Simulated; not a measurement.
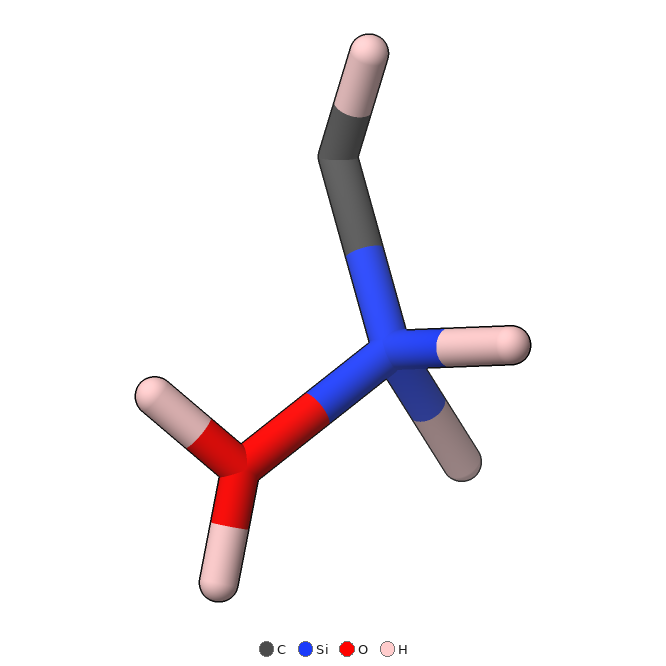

Starting geometry of the run.

Input:

```yaml
crystal:
  periodic: [false, false, false]
  atoms:
    - {symbol: C, position_ang: [-0.906012, 0.477686, -0.711122]}
    - {symbol: Si, position_ang: [0.589484, 0.100775, 0.132672]}
    - {symbol: O, position_ang: [0.608426, -1.353068, 1.033136]}
    - {symbol: H, position_ang: [1.287100, -2.013568, 1.242996]}
    - {symbol: H, position_ang: [-1.557556, 1.277306, -0.365896]}
    - {symbol: H, position_ang: [0.946773, 1.187305, 1.123092]}
    - {symbol: H, position_ang: [1.844574, -0.125343, -0.685291]}
    - {symbol: H, position_ang: [-0.321964, -1.585411, 1.126301]}
basis:
  gaussian: {orbitals: def2-SVPD}
total_charge: -1
hamiltonian: {xc: pbe, dispersion: d4}
relax: {f_tol: 0.03, max_steps: 250}
```

Command:

```sh
dft run in.yaml --threads 2 --pin off --events-out ev --progress --plain --max-ram 4352MiB
```

What the program printed (its end):

```
mean field -11029.01764846 eV, -405.3089228441 hartree, gradient 1.5e-5 eV, S^2 0.000000; 1 other end points of the search recorded, 0 dependent functions left out
the calculation of the forces begins
reference -11029.01769495 eV, -405.3089245527 hartree; 17, 17 occupied and 90, 90 virtual orbitals, 902 factors
Total energy: -11029.15363124 eV, -405.3139201194 hartree
Atom 0 at    -0.373452     0.086733     0.317906 Å, force     0.018325    -0.002178     0.010508 eV/Å
Atom 1 at     1.000220     1.063087    -0.070002 Å, force     0.001096     0.014735     0.002529 eV/Å
Atom 2 at    -0.440851    -2.577720     1.012180 Å, force    -0.006773     0.013367     0.005712 eV/Å
Atom 3 at     0.510003    -2.748105     1.121590 Å, force     0.000254    -0.003304    -0.000018 eV/Å
Atom 4 at    -1.335720     0.652367     0.303484 Å, force    -0.006993    -0.000559    -0.005906 eV/Å
Atom 5 at     1.163082     2.548843    -0.431694 Å, force     0.001689    -0.011268     0.001494 eV/Å
Atom 6 at     2.402426     0.482159    -0.095422 Å, force    -0.016387    -0.000882    -0.002663 eV/Å
Atom 7 at    -0.434882    -1.541682     0.737846 Å, force     0.008789    -0.009912    -0.011657 eV/Å
Dipole moment:     0.440673     0.382669    -0.094824 e Å
```

Timing: the run behind this (8 atoms in its input) took 20 s on 2 threads of Intel Xeon 6975P-C. The host was shared, and the program was a development build.
